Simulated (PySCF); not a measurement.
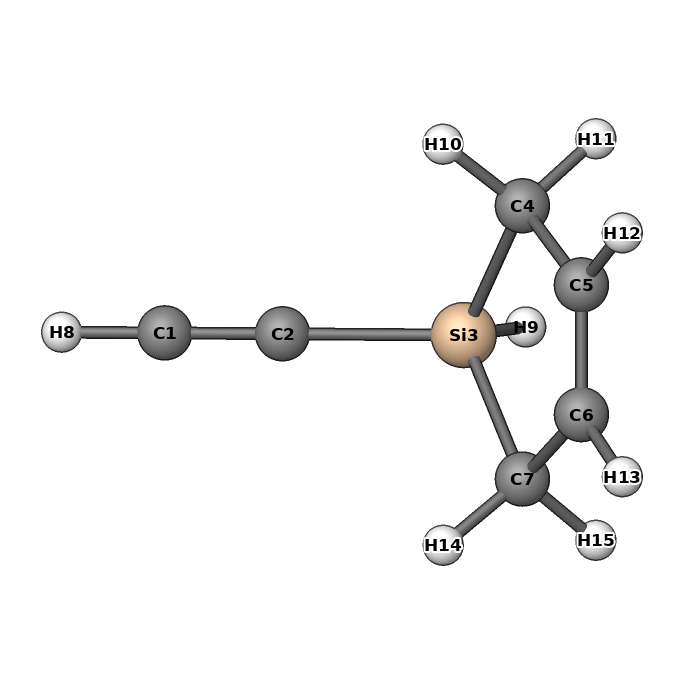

The questions are on IAO charges. The geometry was computed by an optimisation with GFN2-xTB. No frequency run is at hand to confirm it as a minimum. Properties computed with PBE0/pcSseg-1, gas phase (PySCF 2.14.0).

Give the IAO charges atom by atom.

```tsv
atom	value (e)
C1	−0.19
C2	−0.32
Si3	0.91
C4	−0.55
C5	−0.15
C6	−0.15
C7	−0.55
H8	0.20
H9	−0.12
H10	0.16
H11	0.15
H12	0.15
H13	0.15
H14	0.16
H15	0.15
```

The geometry is semi-empirical. Around Si such bond lengths and angles can be off by a tenth of an ångström or more and by several degrees, and values that hang on the shape move with them.

Run time: the PBE0/pcSseg-1 NMR shielding run behind this (15 atoms in its input) needed 75 s of wall time on one thread (processor not recorded).
